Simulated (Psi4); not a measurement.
# GeH2Cl (SMILES [Cl][GeH2]), step by step, part 3 of 3

Psi4 1.11. Earlier steps stand in the parts before.

### Step 6. The singlet anion: a structure relaxation at PBE/def2-SVPD (density fitting) (run 5)

File clgeh2.in:

```
memory 1600 mb

molecule mol {
  -1 1
  Cl    -1.588255     0.316110     1.010854
  Ge     0.118704    -0.457113    -0.149646
  H      0.059802     0.276853    -1.529375
  H      1.395568    -0.068450     0.665455
  symmetry c1
}

set {
  reference    rks
  geom_maxiter 50
}

energy_value, wavefunction = optimize("pbe/def2-SVPD", return_wfn=True)
print_variables()
```

Started as:

```sh
$ psi4 -n 1 clgeh2.in clgeh2.out
```

clgeh2.out:

```text
Psi4 1.11 release

gradient() will perform analytic gradient computation.

   => Loading Basis Set <=

    Name: DEF2-SVPD
    Role: ORBITAL
    Keyword: BASIS

         ---------------------------------------------------------
                                   SCF
                              RKS Reference
                        1 Threads,   1525 MiB Core
         ---------------------------------------------------------

  ==> Geometry <==

    Molecular point group: c1
    Full point group: C1

    Geometry (in Angstrom), charge = -1, multiplicity = 1:

       Center              X                  Y                   Z               Mass
    ------------   -----------------  -----------------  -----------------  -----------------
         CL          -1.179818235471     0.519222171038     0.799722201044    34.968852682000
         GE           0.527140764529    -0.254000828962    -0.360777798956    73.921177761000
         H            0.468238764529     0.479965171038    -1.740506798956     1.007825032230
         H            1.804004764529     0.134662171038     0.454323201044     1.007825032230

  Running in c1 symmetry.

  Rotational constants: A =      3.72788  B =      0.14163  C =      0.13900 [cm^-1]
  Rotational constants: A = 111759.08932  B =   4245.99178  C =   4167.17054 [MHz]
  Nuclear repulsion =  158.404817359282390

  Charge       = -1
  Multiplicity = 1
  Electrons    = 52
  Nalpha       = 26
  Nbeta        = 26

  ==> Algorithm <==

  SCF Algorithm Type is DF.
  DIIS enabled.
  MOM disabled.
  Fractional occupation disabled.
  Guess Type is SAD.
  Energy threshold   = 1.00e-08
  Density threshold  = 1.00e-08
  Integral threshold = 1.00e-12

  ==> Primary Basis <==

  Basis Set: DEF2-SVPD
    Blend: DEF2-SVPD
    Number of shells: 33
    Number of basis functions: 81
    Number of Cartesian functions: 87
    Spherical Harmonics?: true
    Max angular momentum: 2

  ==> DFT Potential <==

   => LibXC <=

    Version 7.1.2

   => Composite Functional: PBE <=

    PBE GGA Exchange-Correlation Functional

    Deriv               =              1
    GGA                 =           TRUE
    Meta                =          FALSE

    Exchange Hybrid     =          FALSE
    MP2 Hybrid          =          FALSE

   => Exchange Functionals <=

    1.0000     XC_GGA_X_PBE

   => Correlation Functionals <=

    1.0000     XC_GGA_C_PBE

   => LibXC Density Thresholds  <==

    XC_GGA_C_PBE:  1.00E-12
    XC_GGA_X_PBE:  1.00E-15

   => Molecular Quadrature <=

    Radial Scheme          =       TREUTLER
    Pruning Scheme         =           NONE
    Nuclear Scheme         =       TREUTLER

    Blocking Scheme        =         OCTREE
    BS radius alpha        =              1
    Pruning alpha          =              1
    Radial Points          =             75
    Spherical Points       =            302
    Total Points           =          87464
    Total Blocks           =            720
    Max Points             =            256
    Max Functions          =             80
    Weights Tolerance      =       1.00E-15

   => Loading Basis Set <=

    Name: (DEF2-SVPD AUX)
    Role: JKFIT
    Keyword: DF_BASIS_SCF

  ==> Integral Setup <==

  DFHelper Memory: AOs need 0.024 GiB; user supplied 0.944 GiB.
  SCF_SUBTYPE=INCORE selected. In-core MEM_DF algorithm will be used.
  Using in-core AOs.

  ==> MemDFJK: Density-Fitted J/K Matrices <==

    J tasked:                   Yes
    K tasked:                    No
    wK tasked:                   No
    Memory [MiB]:               966
    Algorithm:                 Core
    Schwarz Cutoff:           1E-12
    Mask sparsity (%):       0.9145
    Fitting Condition:        1E-10

   => Auxiliary Basis Set <=

  Basis Set: (DEF2-SVPD AUX)
    Blend: DEF2-UNIVERSAL-JKFIT
    Number of shells: 110
    Number of basis functions: 430
    Number of Cartesian functions: 566
    Spherical Harmonics?: true
    Max angular momentum: 5

  Cached 100.0% of DFT collocation blocks in 0.174 [GiB].

  Minimum eigenvalue in the overlap matrix is 1.3297856321E-03.
  Reciprocal condition number of the overlap matrix is 2.3510220269E-04.
    Using symmetric orthogonalization.

  ==> Pre-Iterations <==

  SCF Guess: Superposition of Atomic Densities via on-the-fly atomic UHF (no occupation information).

   -------------------------
    Irrep   Nso     Nmo
   -------------------------
     A         81      81
   -------------------------
    Total      81      81
   -------------------------

  ==> Iterations <==

                           Total Energy        Delta E     RMS |[F,P]|

[... 2 lines left out ...]
   @DF-RKS iter   2: -2466.33048520349257    6.94450e+01   1.04286e-01 ADIIS
[... 6 lines left out ...]
   @DF-RKS iter   9: -2537.54541150571913   -5.68667e-07   4.50444e-06 DIIS
[... 37 lines left out ...]
  @DF-RKS Final Energy: -2537.54541155752986
[... 9 lines left out ...]
    Total Energy =                      -2537.5454115575298601
[... 142 lines left out ...]
	   Step    Total Energy     Delta E     Max Force     RMS Force      Max Disp      RMS Disp   ~
[... 135 lines left out ...]
   @DF-RKS iter   3: -2537.56315162514875   -1.05540e-03   7.21407e-05 DIIS
[... 6 lines left out ...]
  Energy and wave function converged.
[... 20 lines left out ...]
    Empirical Dispersion Energy =           0.0000000000000000
[... 106 lines left out ...]
	                                 ==> Convergence Check <==
[... 98 lines left out ...]
   @DF-RKS iter   1: -2537.57143552562229   -1.92090e-02   3.30998e-04 ADIIS/DIIS
[... 6 lines left out ...]
   @DF-RKS iter   8: -2537.57216098823346   -1.61890e-10   5.40483e-08 DIIS
[... 20 lines left out ...]
    Two-Electron Energy =                1258.9990676477029865
[... 20 lines left out ...]
 Dipole Z            :         -1.8467197            1.6377461           -0.2089735
[... 183 lines left out ...]
                           Total Energy        Delta E     RMS |[F,P]|
[... 7 lines left out ...]
   @DF-RKS iter   6: -2537.57243168650302   -2.59752e-09   2.12979e-07 DIIS
[... 20 lines left out ...]
    Nuclear Repulsion Energy =            146.5507996749134634
[... 20 lines left out ...]
 Dipole X            :          2.0167948           -1.7347232            0.2820716
[... 98 lines left out ...]
	  Convergence Criteria     1.00e-06 *    3.00e-04 *             o    1.20e-03 *             o
[... 92 lines left out ...]
   @DF-RKS iter   4: -2537.57241037100039   -1.57821e-06   3.95014e-06 DIIS
[... 12 lines left out ...]
    Final Occupation by Irrep:
[... 14 lines left out ...]
    VV10 Nonlocal Energy =                  0.0000000000000000
[... 107 lines left out ...]
	Measures of convergence in internal coordinates in au.
[... 97 lines left out ...]
   @DF-RKS iter   2: -2537.57248372723916    2.89794e-06   7.01547e-05 DIIS
[... 6 lines left out ...]
  Energy and wave function converged.
[... 20 lines left out ...]
    Empirical Dispersion Energy =           0.0000000000000000
[... 106 lines left out ...]
	                                 ==> Convergence Check <==
[... 98 lines left out ...]
   @DF-RKS iter   1: -2537.57249739220924    9.16599e-04   2.70296e-05 DIIS
[... 6 lines left out ...]
   @DF-RKS iter   8: -2537.57250171333999   -3.18323e-12   5.39051e-09 DIIS
[... 20 lines left out ...]
    DFT Exchange-Correlation Energy =    -107.6314886865148139
[... 61 lines left out ...]
    Weights Tolerance      =       1.00E-15
[... 143 lines left out ...]
   @DF-RKS iter   0: -2537.57163387115042   -2.53757e+03   2.70437e-04
[... 6 lines left out ...]
   @DF-RKS iter   7: -2537.57253326897762   -3.27418e-11   1.47421e-08 DIIS
[... 20 lines left out ...]
    Two-Electron Energy =                1256.8167847918743973
[... 20 lines left out ...]
 Dipole Z            :         -1.9767979            1.7047561           -0.2720418
[... 183 lines left out ...]
                           Total Energy        Delta E     RMS |[F,P]|
[... 7 lines left out ...]
   @DF-RKS iter   6: -2537.57253631172989   -6.36646e-11   2.49630e-08 DIIS
[... 20 lines left out ...]
    Two-Electron Energy =                1256.8849190057028409
[... 20 lines left out ...]
 Dipole Z            :         -1.9794574            1.7079724           -0.2714850
[... 183 lines left out ...]
                           Total Energy        Delta E     RMS |[F,P]|
[... 7 lines left out ...]
   @DF-RKS iter   6: -2537.57253665333155   -1.04592e-11   1.83595e-08 DIIS
[... 40 lines left out ...]
    Two-Electron Energy =                1256.8152779960387306
[... 20 lines left out ...]
 Dipole Z            :         -1.9806517            1.7079706           -0.2726810
[... 2 lines left out ...]
 ------------------------------------------------------------------------------------

	total time  =          5 seconds =       0.08 minutes

         ------------------------------------------------------------
                                   SCF GRAD
         ------------------------------------------------------------

  ==> Geometry <==

    Molecular point group: c1
    Full point group: C1

    Geometry (in Angstrom), charge = -1, multiplicity = 1:

       Center              X                  Y                   Z               Mass
    ------------   -----------------  -----------------  -----------------  -----------------
         CL          -1.203658238023     0.767429462588     0.853279570698    34.968852682000
         GE           0.538124382476    -0.378684913713    -0.387077941523    73.921177761000
         H            0.551921040049     0.727669888591    -1.585351779399     1.007825032230
         H            1.741889290567     0.420056119323     0.369912350442     1.007825032230

  Nuclear repulsion =  145.638786025672516

   => Molecular Quadrature <=

    Radial Scheme          =       TREUTLER
    Pruning Scheme         =           NONE
    Nuclear Scheme         =       TREUTLER

    Blocking Scheme        =         OCTREE
    BS radius alpha        =              1
    Pruning alpha          =              1
    Radial Points          =             75
    Spherical Points       =            302
    Total Points           =          87547
    Total Blocks           =            708
    Max Points             =            256
    Max Functions          =             80
    Weights Tolerance      =       1.00E-15

  -Total Gradient:
     Atom            X                  Y                   Z
    ------   -----------------  -----------------  -----------------
       1       -0.000007743382    -0.000007560370     0.000003522998
       2        0.000006381664    -0.000063428131    -0.000013862785
       3        0.000026376296     0.000029399440     0.000032412981
       4       -0.000011871845     0.000039286886    -0.000030434048

	total time  =          2 seconds =       0.03 minutes

    			-----------------------------------------

    			 OPTKING 3.0: for geometry optimizations

    			        with contributions from

    			-----------------------------------------

	                            ===> Fragment 1 <==

	 Z (Atomic Numbers)          Masses                          Geom
	      17.000000            34.968853         -2.27458442  1.45023150  1.61246470
	      32.000000            73.921178          1.01690770 -0.71561077 -0.73147130
	       1.000000             1.007825          1.04297961  1.37509680 -2.99588068
	       1.000000             1.007825          3.29169370  0.79379102  0.69903303

	 - Coordinate -           - BOHR/RAD -       - ANG/DEG -
	 R(1,2)           =         4.584630           2.426082
	 R(2,3)           =         3.082091           1.630973
	 R(2,4)           =         3.082091           1.630973
[... 5 lines of this table left out ...]
	 O(4,2,1,3)       =        -1.509195         -86.470521

	        --- Internal Coordinate Step in ANG or DEG, aJ/ANG or AJ/DEG ---
	-------------------------------------------------------------------------------
	           Coordinate      Previous         Force          Change          New
	           ----------      --------        ------          ------        ------
	               R(1,2)       2.42608       -0.00012       -0.00017       2.42591
	               R(2,3)       1.63097        0.00008        0.00003       1.63100
	               R(2,4)       1.63097        0.00008        0.00003       1.63100
[... 5 lines of this table left out ...]
	           O(4,2,1,3)     -86.47052        0.00000        0.01653     -86.45399
	-------------------------------------------------------------------------------

	                                 ==> Convergence Check <==

	Measures of convergence in internal coordinates in au.

	Criteria marked as inactive (o), active & met (*), and active & unmet ( ).

	----------------------------------------------------------------------------------------------
	   Step    Total Energy     Delta E     Max Force     RMS Force      Max Disp      RMS Disp
	----------------------------------------------------------------------------------------------
	  Convergence Criteria     1.00e-06 *    3.00e-04 *             o    1.20e-03 *             o
	----------------------------------------------------------------------------------------------
	    10   -2537.57253665   -3.42e-07 *    1.29e-04 *    4.47e-05 o    9.77e-04 *    3.92e-04 o  ~
	----------------------------------------------------------------------------------------------

Next Geometry in Ang
	Fragment 1 (Ang)

	   Cl  -1.2036157876   0.7673737079   0.8532449662
	   Ge   0.5382340649  -0.3783115200  -0.3870859503
	    H   0.5515445394   0.7275887331  -1.5858241274
	    H   1.7421136584   0.4198196358   0.3704273117

    Final optimized geometry and variables:
    Molecular point group: c1
    Full point group: C1

    Geometry (in Angstrom), charge = -1, multiplicity = 1:

    CL          -1.203658238023     0.767429462588     0.853279570698
    GE           0.538124382476    -0.378684913713    -0.387077941523
    H            0.551921040049     0.727669888591    -1.585351779399
    H            1.741889290567     0.420056119323     0.369912350442

  Variable Map:
  ----------------------------------------------------------------------------
  "CURRENT ENERGY"              =>   -2537.572536653332
  "CURRENT REFERENCE ENERGY"    =>   -2537.572536653332
  "DD SOLVATION ENERGY"         =>       0.000000000000
  "DFT FUNCTIONAL TOTAL ENERGY" =>   -2537.572536653332
  "DFT TOTAL ENERGY"            =>   -2537.572536653332
  "DFT VV10 ENERGY"             =>       0.000000000000
  "DFT XC ENERGY"               =>    -107.630836607436
  "GRID ELECTRONS ALPHA"        =>      26.000000999616
  "GRID ELECTRONS BETA"         =>      26.000000999616
  "GRID ELECTRONS TOTAL"        =>      52.000001999233
  "NUCLEAR REPULSION ENERGY"    =>     145.638786025673
  "ONE-ELECTRON ENERGY"         =>   -3832.395764067607
  "OPTIMIZATION ITERATIONS"     =>      10.000000000000
  "PCM POLARIZATION ENERGY"     =>       0.000000000000
  "PE ENERGY"                   =>       0.000000000000
  "SCF ITERATION ENERGY"        =>   -2537.572536653332
  "SCF ITERATIONS"              =>       7.000000000000
  "SCF TOTAL ENERGY"            =>   -2537.572536653332
  "TWO-ELECTRON ENERGY"         =>    1256.815277996039
  "XC GRID RADIAL POINTS"       =>      75.000000000000
  "XC GRID SPHERICAL POINTS"    =>     302.000000000000
  "XC GRID TOTAL POINTS"        =>   87547.000000000000

  Array Variable Map:
  ----------------------------------------------------------------------------
  "CURRENT DIPOLE"              =>       0.321678524080 ... -0.272681043703 1 by 3
  "CURRENT GRADIENT"            =>      -0.000007743382 ... -0.000030434048 4 by 3
  "DFT TOTAL GRADIENT"          =>      -0.000007743382 ... -0.000030434048 4 by 3
  "SCF DIPOLE"                  =>       0.321678524080 ... -0.272681043703 1 by 3
  "SCF TOTAL ENERGIES"          =>   -2537.572333409914 ... -2537.572536653332 1 by 8
  "SCF TOTAL GRADIENT"          =>      -0.000007743382 ... -0.000030434048 4 by 3

    Psi4 run time: 0:01:30.25

[set-up sections that repeat, and orbital energies of the middle runs, are left out above]
```

The script printed:

```text
Optimizer: Optimization complete!
```

It took 94 s on 1 thread of Intel Xeon at 2.50GHz (Skylake/Cascade Lake), shared host; peak memory 0.44 GiB.

Step by step:

| step | energy from the first frame kept (eV) | largest force (eV/Å) |
| --- | --- | --- |
| 0 | 0.0000 | 3.6577 |
| 1 | -0.4834 | 2.0817 |
| 2 | -0.7279 | 0.3916 |
| 3 | -0.7353 | 0.1844 |
| 4 | -0.7347 | 0.2079 |
| 5 | -0.7373 | 0.0839 |
| 6 | -0.7372 | 0.0611 |
| 7 | -0.7380 | 0.0189 |
| 8 | -0.7381 | 0.0079 |
| 9 | -0.7381 | 0.0034 |

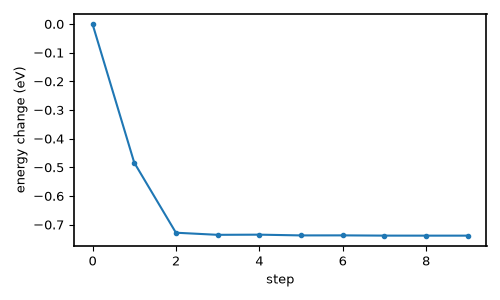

Energy along the run.

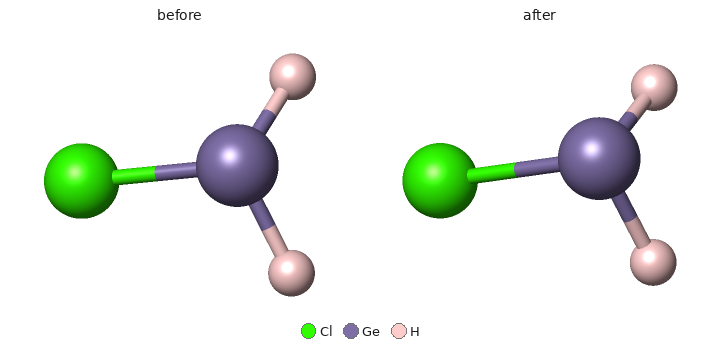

Before and after, at one scale.

After the run. Bond lengths: Cl1–Ge2 2.426 Å, Ge2–H3 1.631 Å, Ge2–H4 1.631 Å. Angles: Cl1–Ge2–H3 93.5°, Cl1–Ge2–H4 93.5°, H3–Ge2–H4 90.1°.

### Step 7. What came out

This closing draws on all 3 parts.

```
                                                                   quantity           value
                             run 1, UPBE/def2-SVPD: total energy at the end  -2537.48992 Eh
                                       run 1, UPBE/def2-SVPD: dipole moment          1.92 D
                  run 1, UPBE/def2-SVPD: HOMO energy (highest over α and β)        -5.71 eV
                   run 1, UPBE/def2-SVPD: LUMO energy (lowest over α and β)        -4.44 eV
                                                run 1, UPBE/def2-SVPD: ⟨S²⟩           0.751
                                        singlet cation, run 2: total energy  -2537.16087 Eh
                                         singlet cation, run 2: HOMO energy       -13.86 eV
                                         singlet cation, run 2: LUMO energy       -12.15 eV
                                       singlet cation, run 2: HOMO–LUMO gap         1.71 eV
                             singlet cation, run 3: total energy at the end  -2537.19497 Eh
                                         singlet cation, run 3: HOMO energy       -14.13 eV
                                         singlet cation, run 3: LUMO energy       -10.52 eV
                                       singlet cation, run 3: HOMO–LUMO gap         3.60 eV
                                         singlet anion, run 4: total energy  -2537.54541 Eh
                                          singlet anion, run 4: HOMO energy         1.41 eV
                                          singlet anion, run 4: LUMO energy         3.79 eV
singlet anion, run 4: HOMO–LUMO gap (to an unbound level, set by the basis)         2.38 eV
                              singlet anion, run 5: total energy at the end  -2537.57254 Eh
                                          singlet anion, run 5: HOMO energy         0.05 eV
                                          singlet anion, run 5: LUMO energy         3.26 eV
singlet anion, run 5: HOMO–LUMO gap (to an unbound level, set by the basis)         3.21 eV
     adiabatic electron affinity (to the singlet anion, no zero-point term)        2.248 eV
    adiabatic ionisation energy (to the singlet cation, no zero-point term)        8.026 eV
```

**Reading.** The adiabatic electron affinity (to the singlet anion, no zero-point term) is 2.25 eV (217 kJ/mol). The adiabatic ionisation energy (to the singlet cation, no zero-point term) is 8.03 eV (185 kcal/mol). The optimisation (run 1, UPBE/def2-SVPD) took 5 steps and changed the energy by -0.021 eV. The optimisation (singlet cation, run 3) took 8 steps and changed the energy by -0.928 eV. The HOMO (singlet anion, run 4) lies at positive energy, 1.41 eV, as semi-local functionals often give for anions; only total energies tell whether the electron is bound. The optimisation (singlet anion, run 5) took 10 steps and changed the energy by -0.738 eV.
